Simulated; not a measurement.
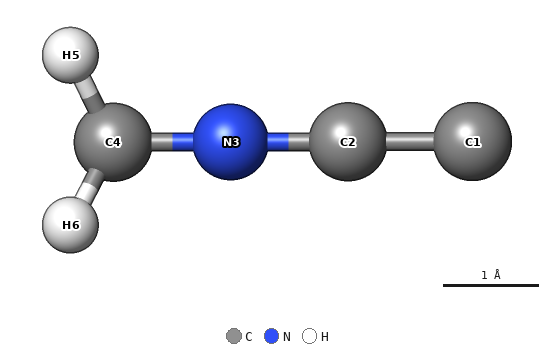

Figure 1. The input geometry (ball-and-stick view, seen on its broad side; atoms are numbered from 1 in the order of the input). Bond lengths as drawn: C–C 1.31 Å, C–H 1.07 Å and C–N 1.24 Å.

**Single-point calculation of C$_{3}$H$_{2}$N**

C$_{3}$H$_{2}$N, multiplicity 2, SMILES [C]#CN=C, computed with UKS r2SCAN-D4/def2-SVP.

Figures and captions count atoms from 1; the log counts them from 0 in places.

**The input**
```yaml
crystal:
  periodic: [false, false, false]
  atoms:
    - { symbol: C, position_ang: [1.139871, -2.157701, 1.271353] }
    - { symbol: C, position_ang: [0.671081, -1.055112, 0.738501] }
    - { symbol: "N", position_ang: [0.229073, -0.015469, 0.236032] }
    - { symbol: C, position_ang: [-0.212952, 1.023788, -0.266076] }
    - { symbol: H, position_ang: [0.503303, 1.573891, -0.83936] }
    - { symbol: H, position_ang: [-0.779271, 1.631149, 0.408232] }
magnetization:
  spin_polarized: true
  initial_magnetization: 1
basis:
  gaussian: { orbitals: def2-SVP }
hamiltonian:
  xc: r2scan
  dispersion: d4
output:
  forces: true
```

Run on 1 thread of Arm Neoverse V2, 24 GiB of memory available, shared host.

Run as:
```bash
dft run input.yaml --threads 1 --pin off --max-ram 2560MiB --backend cpu --events-out ev --progress --plain --runs-dir out
```

**The program's output**
```
Engine: dft, aarch64-unknown-linux-gnu
Functional definition: r2SCAN
  parameter k0 = 0.174
  parameter k1 = 0.065
  parameter a1 = 4.9479
  exchange = r2scan_x(k0 = k0, k1 = k1, a1 = a1)
  correlation = r2scan_c
762 factors; their error is unknown
mean field evaluation 1: about -4618.1063 eV, gradient 2.3e1 eV
mean field evaluation 2: about -4617.0483 eV, gradient 2.4e1 eV
mean field evaluation 4: about -4621.2767 eV, gradient 2.7e0 eV
mean field evaluation 8: about -4621.3303 eV, gradient 2.3e-1 eV
mean field evaluation 16: about -4621.3024 eV, gradient 2.2e-3 eV
mean field -4621.30242470 eV, -169.8297316764 hartree, gradient 4.1e-5 eV, S^2 0.776921; 2 other end points of the search recorded, 0 dependent functions left out
the calculation of the forces begins
reference -4621.30243247 eV, -169.8297319618 hartree; 14, 13 occupied and 52, 53 virtual orbitals, 762 factors
Total energy: -4621.32469937 eV, -169.8305502556 hartree
Atom 0 at     1.139871    -2.157701     1.271353 Å, force     0.034909    -0.041287     0.037767 eV/Å
Atom 1 at     0.671081    -1.055112     0.738501 Å, force    -0.253558     0.101285    -0.265420 eV/Å
Atom 2 at     0.229073    -0.015469     0.236032 Å, force     0.998794    -3.292360     1.178109 eV/Å
Atom 3 at    -0.212952     1.023788    -0.266076 Å, force     0.444272     2.017843     0.364116 eV/Å
Atom 4 at     0.503303     1.573891    -0.839360 Å, force     0.300234     0.566538    -1.544880 eV/Å
Atom 5 at    -0.779271     1.631149     0.408232 Å, force    -1.524650     0.647980     0.230307 eV/Å
Dipole moment:    -0.302401     0.949758    -0.354648 e Å
```

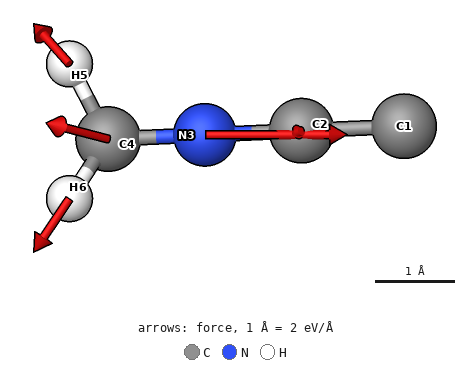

Figure 2. Forces on the atoms as red arrows (ball-and-stick view, seen at a tilt; atoms are numbered from 1 in the order of the input); the smallest are left out. The largest act on N3 (3.64 eV/Å); C4 (2.10 eV/Å); H5, H6 (1.67 eV/Å). The geometry is not a stationary point of this energy.

**Summary**

| quantity | value |
| --- | --- |
| outcome | converged |
| total energy | −4621.3247 eV |
| mean-field energy | −4621.3024 eV |
| ⟨S²⟩ | 0.777 |
| largest force (length of the vector) | 3.637 eV/Å |
| wall time | 4.9 s |
| peak memory | 0.15 GiB |
